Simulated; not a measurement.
# SiAg2As2: a trial structure relaxed, part 3 of 3

Where does this trial cell of SiAg2As2 go when cell and atoms are let free?

DFT PBE, scalar-relativistic, plane waves, PAW.

## 4. Final relaxation

The end of the coarse run is made exact in the group found at a tolerance of 0.06 Å and reduced to its primitive cell.

The input, input.yaml:

```yaml
crystal:
  lattice:
    - [4.7412924198, 0.0, 0.0]
    - [-2.3706462099, 4.1060796823, 0.0]
    - [0.0, 0.0, 7.543202097]
  atoms:
    - { symbol: Si, position: [0.0, 0.0, 0.0] }
    - { symbol: Ag, position: [0.0, 0.0, 0.3233460891] }
    - { symbol: Ag, position: [0.0, 0.0, 0.6766539109] }
    - { symbol: As, position: [0.3333333333, 0.6666666667, 0.0] }
    - { symbol: As, position: [0.6666666667, 0.3333333333, 0.0] }
basis:
  ecutwfc: 420
kpoints:
  mp_grid: { grid: [9, 9, 6] }
hamiltonian:
  xc: pbe
scf:
  occupations: { method: gaussian, width: 0.1 }
output:
  forces: true
  stress: true
  eigenvalues: true
relax:
  adjacent_minimum: "off"
  f_tol: 0.01
  max_steps: 80
  cell: { stress_tol: 0.05 }
```

Started as:

```bash
dft run input.yaml --threads 1 --pin off --max-ram 2048MiB --backend cpu --events-out ev --progress --plain --runs-dir out
```

Log:

```text
Warning: RAYON_NUM_THREADS=1 ignored (pool sized by the plan → 1); use --threads N
Engine: dft, x86_64-unknown-linux-gnu
Pseudopotentials: kind: paw
Pseudopotential: Si, paw, valence charge 4, recommended cutoff 420 eV (normal), Si.paw
Pseudopotential: Ag, paw, valence charge 19, recommended cutoff 420 eV (normal), Ag.paw
Pseudopotential: As, paw, valence charge 15, recommended cutoff 420 eV (normal), As.paw
Functional definition: PBE
  parameter kappa = 0.804
  parameter beta = 0.06672455060314922
  exchange = pbe_x(kappa = kappa, mu = beta*pi^2/3)
  correlation = pbe_c(beta = beta)
Crystal: 5 atoms, lattice volume = 146.852 Å³
Basis set: ecut = 420 eV, 2863 PW (Γ), exchange–correlation on 64×64×108 points (8 copies of the dense FFT grid, shifted against one another)
Bands: 44, of which v1, the nominal top of the filled ones, is band 36 counted from 1 (35 counted from 0)
Symmetry: 24 space group operations
Space group: P6/mmm (ITA 191), of the structure as read, at distance tolerance 5.3e-5 Å
k-points: 48 of 486
Non-local potential: Si, projectors of the file, l = 0: 2, l = 1: 2, l = 2: 2
Non-local potential: Ag, projectors of the file, l = 0: 3, l = 1: 2, l = 2: 2, l = 3: 1
Non-local potential: As, projectors of the file, l = 0: 2, l = 1: 2, l = 2: 3, l = 3: 1
PAW form: soft (Blöchl's): semilocal exchange-correlation on the pseudo side does not see the compensation charge
PAW one-centre angular grid: Si, 110 points (default); XC on 64 Gauss nodes
PAW one-centre angular grid: Ag, 590 points (default); XC on 64 Gauss nodes
PAW one-centre angular grid: As, 590 points (default); XC on 64 Gauss nodes
Initial density: superposition of atomic densities (neutral atoms: chi_scale 0, normalization atom), corrected by the library's trained network
Initial wavefunctions: pseudopotential atomic-orbital guess
Functional: x = pbe(κ = 0.804, μ = 0.2195149727645171), c = pbe(β = 0.06672455060314922)
SCF iter   1: F=—  HF=-25525.328409 eV  |F-HF|=—  |Δ(HF+E_count)|=         —  Δρ=8.35e-3  dr2=7.05e-1  ethr=1.77e-3  ⟨swp⟩=6.3  Hψ=8123  notcnv=0  defer=5
preconditioner: auto → LDOS  [metal: Δε(μ)=0.066 eV  Ē_g=7.672 eV  σ=0.100 eV  W_gap=0.33  n_scr=34 (ndim 8)  ℏωp=18.4 eV  f_vac=0.235  D(μ)=2.30/eV (n_scr^D=10)  β→1.0]
SCF iter   2: F=—  HF=-25525.234977 eV  |F-HF|=—  |Δ(HF+E_count)|=   9.34e-2  Δρ=7.99e-3  dr2=2.84e-1  ethr=9.79e-4  ⟨swp⟩=2.9  Hψ=3667  notcnv=0  defer=92
SCF iter   3: F=—  HF=-25525.197377 eV  |F-HF|=—  |Δ(HF+E_count)|=   3.76e-2  Δρ=2.68e-3  dr2=4.59e-2  ethr=3.94e-4  ⟨swp⟩=2.4  Hψ=3141  notcnv=0  defer=86
SCF iter   4: F=—  HF=-25525.189988 eV  |F-HF|=—  |Δ(HF+E_count)|=   7.39e-3  Δρ=9.12e-4  dr2=4.39e-3  ethr=6.38e-5  ⟨swp⟩=1.9  Hψ=2540  notcnv=0  defer=85
SCF iter   5: F=—  HF=-25525.189467 eV  |F-HF|=—  |Δ(HF+E_count)|=   5.21e-4  Δρ=2.60e-4  dr2=1.18e-4  ethr=6.09e-6  ⟨swp⟩=2.0  Hψ=2689  notcnv=0  defer=84
SCF iter   6: F=—  HF=-25525.189499 eV  |F-HF|=—  |Δ(HF+E_count)|=   3.19e-5  Δρ=5.58e-5  dr2=5.27e-6  ethr=1.64e-7  ⟨swp⟩=2.0  Hψ=2854  notcnv=0  defer=83
SCF iter   7: F=—  HF=-25525.189457 eV  |F-HF|=—  |Δ(HF+E_count)|=   4.21e-5  Δρ=1.23e-5  dr2=4.61e-7  ethr=7.32e-9  ⟨swp⟩=2.0  Hψ=2915  notcnv=0  defer=83
SCF iter   8: F=-25525.189457 eV  HF=-25525.189457 eV  |F-HF|=2.90e-8  |Δ(HF+E_count)|=   8.20e-8  Δρ=3.11e-6  dr2=3.05e-8  ethr=1.39e-10  ⟨swp⟩=10.3  Hψ=9147  notcnv=0
SCF 1 converged in 8 iterations: F = -25525.189457 eV  dr2 = 3.05e-8
relax step   1: F+E_penalty+E_count = -25525.18945702 eV  Δ(F+E_penalty+E_count) = +0.000e0 eV  max|allowed force component| = 2.361e-2 eV/Å  Δτ_max = 0.0000 Å  P = -0.703 GPa  Ω = 146.852 Å³  (8 SCF iters, dr2 threshold 1.00e-7 eV, accepted)
Crystal: 5 atoms, lattice volume = 143.537 Å³
Basis set: ecut = 420 eV, 2803 PW (Γ), exchange–correlation on 64×64×108 points (8 copies of the dense FFT grid, shifted against one another)
Initial density: handed on by an earlier stage of this run
Initial wavefunctions: those handed on with the density
iter 1 solved again at ethr=2.61e-6 eV; its pass at ethr=3.10e-3 eV (dr2=1.88e-3 eV) is discarded
SCF iter   1: F=—  HF=-25525.205184 eV  |F-HF|=—  |Δ(HF+E_count)|=         —  Δρ=7.38e-4  dr2=1.95e-3  ethr=2.61e-6  ⟨swp⟩=1.5  Hψ=10653  notcnv=0
preconditioner: auto → LDOS  [metal: Δε(μ)=0.024 eV  Ē_g=7.681 eV  σ=0.100 eV  W_gap=0.14  n_scr=34 (ndim 8)  ℏωp=18.6 eV  f_vac=0.219  D(μ)=3.24/eV (n_scr^D=22)  β→1.0]
SCF iter   2: F=—  HF=-25525.204748 eV  |F-HF|=—  |Δ(HF+E_count)|=   4.36e-4  Δρ=3.26e-4  dr2=1.40e-4  ethr=2.61e-6  ⟨swp⟩=2.0  Hψ=2965  notcnv=0
SCF iter   3: F=—  HF=-25525.204727 eV  |F-HF|=—  |Δ(HF+E_count)|=   2.14e-5  Δρ=2.51e-4  dr2=8.46e-5  ethr=1.94e-7  ⟨swp⟩=2.0  Hψ=3850  notcnv=0
SCF iter   4: F=—  HF=-25525.204704 eV  |F-HF|=—  |Δ(HF+E_count)|=   2.29e-5  Δρ=3.63e-5  dr2=3.37e-6  ethr=1.17e-7  ⟨swp⟩=2.1  Hψ=2979  notcnv=0
SCF iter   5: F=—  HF=-25525.204705 eV  |F-HF|=—  |Δ(HF+E_count)|=   6.23e-7  Δρ=2.19e-5  dr2=1.06e-6  ethr=6.94e-10  ⟨swp⟩=6.6  Hψ=8682  notcnv=0
SCF iter   6: F=-25525.204704 eV  HF=-25525.204704 eV  |F-HF|=1.92e-8  |Δ(HF+E_count)|=   1.36e-7  Δρ=4.03e-6  dr2=3.07e-8  ethr=6.94e-10  ⟨swp⟩=5.0  Hψ=7416  notcnv=0
SCF 2 converged in 6 iterations: F = -25525.204704 eV  dr2 = 3.07e-8
relax step   2: F+E_penalty+E_count = -25525.20470447 eV  Δ(F+E_penalty+E_count) = -1.525e-2 eV  max|allowed force component| = 7.368e-2 eV/Å  Δτ_max = 0.0052 Å  P = +0.188 GPa  Ω = 143.537 Å³  energy of the carried Pulay correction = +5.939e-4 eV  (6 SCF iters, dr2 threshold 5.00e-7 eV, accepted)
Crystal: 5 atoms, lattice volume = 144.042 Å³
iter 1 solved again at ethr=7.96e-7 eV; its pass at ethr=3.10e-3 eV (dr2=5.73e-4 eV) is discarded
SCF iter   1: F=—  HF=-25525.205489 eV  |F-HF|=—  |Δ(HF+E_count)|=         —  Δρ=3.87e-4  dr2=6.60e-4  ethr=7.96e-7  ⟨swp⟩=2.0  Hψ=9120  notcnv=0
preconditioner: auto → LDOS  [metal: Δε(μ)=0.026 eV  Ē_g=7.675 eV  σ=0.100 eV  W_gap=0.15  n_scr=34 (ndim 8)  ℏωp=18.6 eV  f_vac=0.220  D(μ)=3.13/eV (n_scr^D=22)  β→1.0]
SCF iter   2: F=—  HF=-25525.205433 eV  |F-HF|=—  |Δ(HF+E_count)|=   5.62e-5  Δρ=3.46e-4  dr2=1.89e-4  ethr=7.96e-7  ⟨swp⟩=2.0  Hψ=2870  notcnv=0
SCF iter   3: F=—  HF=-25525.205363 eV  |F-HF|=—  |Δ(HF+E_count)|=   7.03e-5  Δρ=7.87e-5  dr2=1.60e-5  ethr=2.63e-7  ⟨swp⟩=2.0  Hψ=3625  notcnv=0
SCF iter   4: F=—  HF=-25525.205360 eV  |F-HF|=—  |Δ(HF+E_count)|=   2.13e-6  Δρ=2.74e-5  dr2=2.43e-6  ethr=2.22e-8  ⟨swp⟩=2.0  Hψ=2704  notcnv=0
SCF iter   5: F=-25525.205360 eV  HF=-25525.205360 eV  |F-HF|=1.70e-7  |Δ(HF+E_count)|=   3.69e-7  Δρ=9.10e-6  dr2=2.27e-7  ethr=4.71e-10  ⟨swp⟩=3.4  Hψ=8261  notcnv=0
SCF 3 converged in 5 iterations: F = -25525.205360 eV  dr2 = 2.27e-7
relax step   3: F+E_penalty+E_count = -25525.20535985 eV  Δ(F+E_penalty+E_count) = -6.554e-4 eV  max|allowed force component| = 1.395e-2 eV/Å  Δτ_max = 0.0049 Å  P = +0.031 GPa  Ω = 144.042 Å³  energy of the carried Pulay correction = +5.025e-4 eV  (5 SCF iters, dr2 threshold 3.39e-7 eV, accepted)
Crystal: 5 atoms, lattice volume = 144.208 Å³
iter 1 solved again at ethr=9.11e-8 eV; its pass at ethr=3.10e-3 eV (dr2=6.56e-5 eV) is discarded
SCF iter   1: F=—  HF=-25525.205419 eV  |F-HF|=—  |Δ(HF+E_count)|=         —  Δρ=1.78e-4  dr2=8.79e-5  ethr=9.11e-8  ⟨swp⟩=2.8  Hψ=8992  notcnv=0
preconditioner: auto → LDOS  [metal: Δε(μ)=0.026 eV  Ē_g=7.665 eV  σ=0.100 eV  W_gap=0.14  n_scr=34 (ndim 8)  ℏωp=18.6 eV  f_vac=0.220  D(μ)=3.17/eV (n_scr^D=22)  β→1.0]
SCF iter   2: F=—  HF=-25525.205405 eV  |F-HF|=—  |Δ(HF+E_count)|=   1.42e-5  Δρ=2.05e-4  dr2=5.52e-5  ethr=9.11e-8  ⟨swp⟩=2.0  Hψ=3851  notcnv=0
SCF iter   3: F=—  HF=-25525.205384 eV  |F-HF|=—  |Δ(HF+E_count)|=   2.09e-5  Δρ=2.14e-5  dr2=8.65e-7  ethr=7.67e-8  ⟨swp⟩=2.0  Hψ=3713  notcnv=0
SCF iter   4: F=—  HF=-25525.205383 eV  |F-HF|=—  |Δ(HF+E_count)|=   1.01e-6  Δρ=1.18e-5  dr2=3.17e-7  ethr=1.20e-9  ⟨swp⟩=2.0  Hψ=3694  notcnv=0
SCF iter   5: F=-25525.205383 eV  HF=-25525.205383 eV  |F-HF|=4.15e-10  |Δ(HF+E_count)|=   5.19e-8  Δρ=2.79e-6  dr2=1.03e-8  ethr=3.57e-11  ⟨swp⟩=3.1  Hψ=8616  notcnv=0
SCF 4 converged in 5 iterations: F = -25525.205383 eV  dr2 = 1.03e-8
relax step   4: F+E_penalty+E_count = -25525.20538260 eV  Δ(F+E_penalty+E_count) = -2.276e-5 eV  max|allowed force component| = 1.740e-3 eV/Å  Δτ_max = 0.0011 Å  P = -0.015 GPa  Ω = 144.208 Å³  energy of the carried Pulay correction = +4.727e-4 eV  (5 SCF iters, dr2 threshold 2.57e-8 eV, accepted)
Initial wavefunctions: pseudopotential atomic-orbital guess (no wavefunctions were taken with the density)
iter 1 solved again at ethr=2.56e-7 eV; its pass at ethr=3.10e-3 eV (dr2=1.84e-4 eV) is discarded
SCF iter   1: F=—  HF=-25525.204978 eV  |F-HF|=—  |Δ(HF+E_count)|=         —  Δρ=3.33e-5  dr2=2.87e-7  ethr=2.56e-7  ⟨swp⟩=3.5  Hψ=13245  notcnv=0
preconditioner: auto → LDOS  [metal: Δε(μ)=0.025 eV  Ē_g=7.663 eV  σ=0.100 eV  W_gap=0.14  n_scr=34 (ndim 8)  ℏωp=18.6 eV  f_vac=0.220  D(μ)=3.17/eV (n_scr^D=22)  β→1.0]
SCF iter   2: F=—  HF=-25525.204962 eV  |F-HF|=—  |Δ(HF+E_count)|=   1.58e-5  Δρ=1.65e-5  dr2=2.77e-7  ethr=3.98e-10  ⟨swp⟩=2.6  Hψ=3989  notcnv=0
SCF iter   3: F=—  HF=-25525.204962 eV  |F-HF|=—  |Δ(HF+E_count)|=   1.10e-7  Δρ=6.96e-6  dr2=5.85e-8  ethr=3.84e-10  ⟨swp⟩=2.0  Hψ=3850  notcnv=0
SCF iter   4: F=—  HF=-25525.204962 eV  |F-HF|=—  |Δ(HF+E_count)|=   1.23e-8  Δρ=1.05e-6  dr2=1.56e-9  ethr=8.12e-11  ⟨swp⟩=2.0  Hψ=2828  notcnv=0
SCF iter   5: F=—  HF=-25525.204962 eV  |F-HF|=—  |Δ(HF+E_count)|=  1.89e-10  Δρ=3.20e-7  dr2=2.44e-10  ethr=2.16e-12  ⟨swp⟩=2.0  Hψ=3509  notcnv=0
SCF iter   6: F=-25525.204962 eV  HF=-25525.204962 eV  |F-HF|=7.28e-12  |Δ(HF+E_count)|=  7.28e-12  Δρ=5.59e-8  dr2=9.12e-12  ethr=1.00e-12  ⟨swp⟩=5.2  Hψ=7180  notcnv=0
SCF 5 converged in 6 iterations: F = -25525.204962 eV  dr2 = 9.12e-12
relax step   5: F+E_penalty+E_count = -25525.20496224 eV  Δ(F+E_penalty+E_count) = +4.204e-4 eV  max|allowed force component| = 1.689e-3 eV/Å  Δτ_max = 0.0000 Å  P = -0.014 GPa  Ω = 144.208 Å³  stress off target by 4.11e-2 GPa  SCF on the basis re-selected at this cell (its energy is not comparable with the rows above)  (6 SCF iters)
basis re-selected at this cell: Δ(F+E_penalty+E_count) = +4.204e-4 eV, ΔP = +0.000 GPa vs the last step (what re-selecting the basis moved, of the pressure what is left beyond the Pulay correction that the steps carried, after the strain that the cell walked since its last selection, with what the two solves' SCF thresholds leave and, on support functions, any second-order correction that the steps lacked; it is no measure of the basis error at this ecutwfc). This SCF's stress stands 4.11e-2 GPa from its target on what of the cell is left free (relax.cell.stress_tol is 5.00e-2 GPa) and its largest allowed force component is 1.69e-3 eV/Å (relax.f_tol is 1.00e-2 eV/Å): within both
SCF converged after 6 iterations
Free energy (F): -25525.204962 eV
Harris-Foulkes:  -25525.204962 eV  (|F-HF|=7.28e-12)
Internal energy: -25525.189087 eV  (E = F + TS)
E sigma→0 (E₀):  -25525.197025 eV
Entropy (-TS):   -0.015875 eV (-3.175 meV/atom)
Fermi energy:    6.509916 eV
--- Per-component energies (eV) ---
  E_band       = -1437.340995
  E_kinetic    = 1298.339638
  E_local      = -11733.410144  (includes V_loc(G=0)·N_el)
  E_nonlocal   = -1154.593819
  E_hartree    = 5592.464277
  E_xc         = -579.761996
  E_vxc        = -669.648305  (∫ρ·V_xc dr)
  E_paw        = -11987.369743  (= ΣΔE_a)
  E_vpaw       = -362.957354  (= ΣTr[D̂ρ^β])
  E_aug_tail   = 0.000646  (compensation charges beyond the density's cutoff)
  E_ewald      = -6960.857946
  E_smearing   = -0.015875  (= −TS)
  E_closure    = 0.000000  (closes the sum)
  Σ components = -25525.204962   (vs F -25525.204962, Δ=0.00e0)
--- Forces (eV/Å), atoms counted from 1 ---
  atom   1  Si     0.00000000     0.00000000     0.00000000
  atom   2  Ag     0.00000000     0.00000000     0.00168887
  atom   3  Ag    -0.00000000     0.00000000    -0.00168887
  atom   4  As     0.00000000     0.00000000    -0.00000000
  atom   5  As    -0.00000000    -0.00000000     0.00000000
  max |Σ_I F_I| component: 1.16e-18 eV/Å
--- Stress (GPa, compression-positive) ---
       -0.000610       0.000000       0.000000
        0.000000      -0.000610      -0.000000
        0.000000      -0.000000      -0.041106
  P = ⅓ Tr σ = -0.0141 GPa (-0.141 kbar)
--- Band table (eV; the first three rows and the last of 48) ---
  k-point 0: bands = ["-84.7080", "-84.6995", "-48.4025", "-48.3021", "-48.1242", "-48.1242", "-48.1151", "-48.1151", "-29.7933", "-29.7933", "-29.7634", "-29.7634", "-29.7160", "-29.7160", "-29.7117", "-29.6963", "-29.6963", "-29.6704", "-7.5100", "-1.3064", "0.3078", "1.4760", "1.9982", "1.9982", "2.2019", "2.2019", "2.9720", "3.1649", "3.1649", "3.1846", "3.1846", "3.1889", "3.2044", "3.2044", "3.7634", "3.7634", "4.8040", "7.9366", "8.0312", "11.4235", "12.0754", "12.4861", "12.4861", "13.3247"]
  k-point 1: bands = ["-84.7080", "-84.6995", "-48.4024", "-48.3021", "-48.1242", "-48.1242", "-48.1151", "-48.1151", "-29.7933", "-29.7933", "-29.7634", "-29.7634", "-29.7160", "-29.7160", "-29.7117", "-29.6963", "-29.6963", "-29.6704", "-7.5092", "-1.3063", "0.3631", "1.3647", "2.0439", "2.0439", "2.2062", "2.2062", "2.6712", "2.9883", "2.9883", "3.1181", "3.1181", "3.2668", "3.2668", "3.5131", "3.9123", "3.9123", "5.0141", "7.9345", "8.0057", "10.2360", "12.0677", "12.0677", "13.4230", "13.8958"]
  k-point 2: bands = ["-84.7080", "-84.6995", "-48.4023", "-48.3022", "-48.1242", "-48.1242", "-48.1151", "-48.1151", "-29.7933", "-29.7933", "-29.7634", "-29.7634", "-29.7160", "-29.7160", "-29.7117", "-29.6963", "-29.6963", "-29.6704", "-7.5075", "-1.3063", "0.5243", "1.0949", "2.1770", "2.1770", "2.2150", "2.2150", "2.4247", "2.6885", "2.6885", "3.0594", "3.0594", "3.3169", "3.3169", "3.8013", "4.1157", "4.1157", "5.5219", "7.9302", "7.9495", "9.0559", "11.6246", "11.6246", "13.8574", "13.8574"]
  k-point 47: bands = ["-84.7080", "-84.6995", "-48.4023", "-48.3023", "-48.1242", "-48.1242", "-48.1151", "-48.1151", "-29.8170", "-29.7833", "-29.7833", "-29.7392", "-29.7183", "-29.7062", "-29.7062", "-29.6941", "-29.6857", "-29.6857", "-5.1534", "-5.1534", "-3.0272", "1.2053", "2.3271", "2.3271", "3.0038", "3.0038", "3.0195", "3.0262", "3.0262", "3.2348", "3.2348", "4.7441", "4.9065", "4.9065", "4.9441", "4.9441", "5.5039", "7.6186", "9.8163", "10.3788", "10.3788", "11.2465", "11.3976", "11.3976"]
--- Relaxed structure (4 steps of the walk, 4 accepted, 1 SCFs on fresh bases) ---
  F+E_penalty+E_count = -25525.20496224 eV   max|allowed force component| = 1.689e-3 eV/Å   (the final SCF, on the basis selected at the relaxed cell)
  cell:  # Å, volume = 144.2076 Å³
    - [4.684363352510569, 9.014522194074618e-37, 0.0]
    - [-2.3421816762552843, 4.056777663830991, 0.0]
    - [0.0, 0.0, 7.588505311145846]
  atoms:
    - { symbol: Si, position: [-7.943207132515769e-35, -2.921750073093252e-35, 0.0] }
    - { symbol: Ag, position: [-4.822601289739487e-35, -1.7369266738873756e-35, 0.32343567151126035] }
    - { symbol: Ag, position: [-4.581815701975676e-35, -1.9323614613852525e-35, 0.6765643284887399] }
    - { symbol: As, position: [0.33333333333333337, 0.6666666666666669, 0.0] }
    - { symbol: As, position: [0.6666666666666667, 0.33333333333333337, 0.0] }
```

Run time: 47 s. Hardware: 1 thread of Intel Xeon 6975P-C (Granite Rapids), shared host; peak memory 0.6 GiB.

The steps of the relaxation:

```
step  energy from step 1 (eV/cell)  largest force component (eV/Å)  pressure (GPa)  volume (Å³)
   1                        0.0000                          0.0236           -0.70       146.85
   2                       -0.0152                          0.0737            0.19       143.54
   3                       -0.0159                          0.0140            0.03       144.04
   4                       -0.0159                          0.0017           -0.01       144.21
   5                       -0.0155                          0.0017           -0.01       144.21
```

Step 1 is the start. Step 5 repeats the geometry before it on a plane-wave basis chosen anew for that cell, so its energy need not be comparable with the rows above.

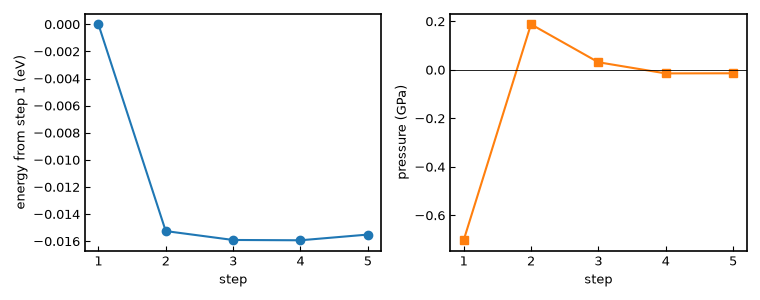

Energy and pressure along the relaxation.

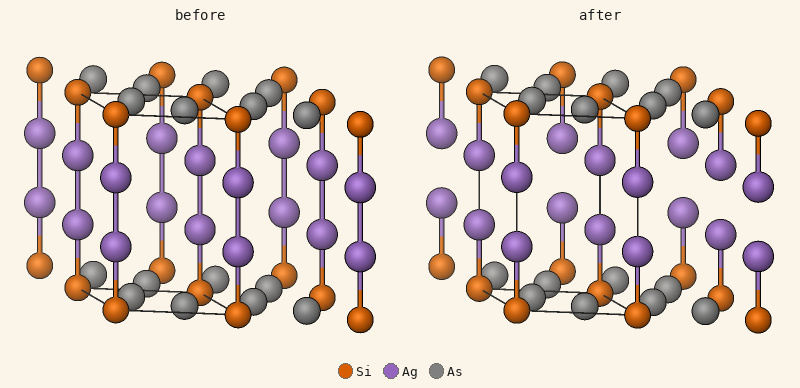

The structure before (left) and after (right) the relaxation, drawn at the same scale. The change is too small to see at this scale.

|  | before | after | change |
| --- | --- | --- | --- |
| a (Å) | 4.741 | 4.684 | -1.2 % |
| b (Å) | 4.741 | 4.684 | -1.2 % |
| c (Å) | 7.543 | 7.589 | +0.6 % |
| volume (Å³/atom) | 29.37 | 28.84 | -1.8 % |
| shortest distance (Å) | 2.439 | 2.454 | +0.6 % |
| space group (0.01 Å) | P6/mmm | P6/mmm | same |

Forces and stress were held to the start's 24 operations: a distortion of lower symmetry was not tested.

## 5. Variant: xc pbesol, ecutwfc left out

The input, input.yaml:

```yaml
crystal:
  lattice:
    - [4.6843633525, 0.0, 0.0]
    - [-2.3421816763, 4.0567776638, 0.0]
    - [0.0, 0.0, 7.5885053111]
  atoms:
    - { symbol: Si, position: [0.0, 0.0, 0.0] }
    - { symbol: Ag, position: [0.0, 0.0, 0.3234356715] }
    - { symbol: Ag, position: [0.0, 0.0, 0.6765643285] }
    - { symbol: As, position: [0.3333333333, 0.6666666667, 0.0] }
    - { symbol: As, position: [0.6666666667, 0.3333333333, 0.0] }
kpoints:
  mp_grid: { grid: [9, 9, 6] }
hamiltonian:
  xc: pbesol
scf:
  occupations: { method: gaussian, width: 0.1 }
output:
  forces: true
  eigenvalues: true
  stress: true
```

Started as:

```bash
dft run input.yaml --threads 1 --pin off --max-ram 2048MiB --backend cpu --events-out ev --progress --plain --runs-dir out
```

Log (excerpt; [...] marks lines left out):

```text
Warning: RAYON_NUM_THREADS=1 ignored (pool sized by the plan → 1); use --threads N
[...]
[... 4 set-up lines as earlier in the session ...]
Functional definition: PBEsol
[...]
Crystal: 5 atoms, lattice volume = 144.208 Å³
[...]
  atom   2  Ag     0.00000000     0.00000000    -0.08049289
  atom   3  Ag     0.00000000     0.00000000     0.08049289
  atom   4  As    -0.00000000     0.00000000     0.00000000
  atom   5  As     0.00000000    -0.00000000     0.00000000
[...]
--- Stress (GPa, compression-positive) ---
       -1.926616      -0.000000       0.000000
       -0.000000      -1.926616       0.000000
        0.000000       0.000000      -2.726797
  P = ⅓ Tr σ = -2.1933 GPa (-21.933 kbar)
--- Band table (eV; the first three rows and the last of 48) ---
[...]
```

It took 8.5 s on 1 thread of Intel Xeon 6975P-C (Granite Rapids), shared host; peak memory 0.59 GiB.

```
    run     ending   energy change  pressure (GPa)  gap (eV)  force (eV/Å)  cycles   time
 step 4  converged               -             0.0      0.00          0.00       -   47 s
variant  converged  not comparable            -2.2      0.00          0.08       8  8.5 s
```

After a change of functional the difference of the totals has no physical meaning; the pressure goes from 0.0 to -2.2 GPa and the largest force goes from 0.00 to 0.08 eV/Å. At this fixed cell a lower pressure means that this functional prefers a smaller volume than the reference.

## 6. Summary of results

The summary covers parts 1 to 3. Changes of volume or cell count from the first structure of part 1.

| quantity | value |
| --- | --- |
| symmetry at the end (tolerance 0.05 Å) | space group P6/mmm (No. 191) |
| conventional cell | a = 4.684 Å, b = 4.684 Å, c = 7.589 Å, α = 90.00°, β = 90.00°, γ = 120.00° |
| volume | 28.84 Å³/atom |
| energy over the elements | +0.80 eV/atom |
| gap on the mesh | none (metal) |

**Reading.** The space group P6/mmm (No. 191) is kept, and the volume per atom grows by 33.7 % from the first guess. The formation energy is positive, so the separate elements lie lower. No finished test with a distortion of lower symmetry is shown, so the end may be a saddle point.
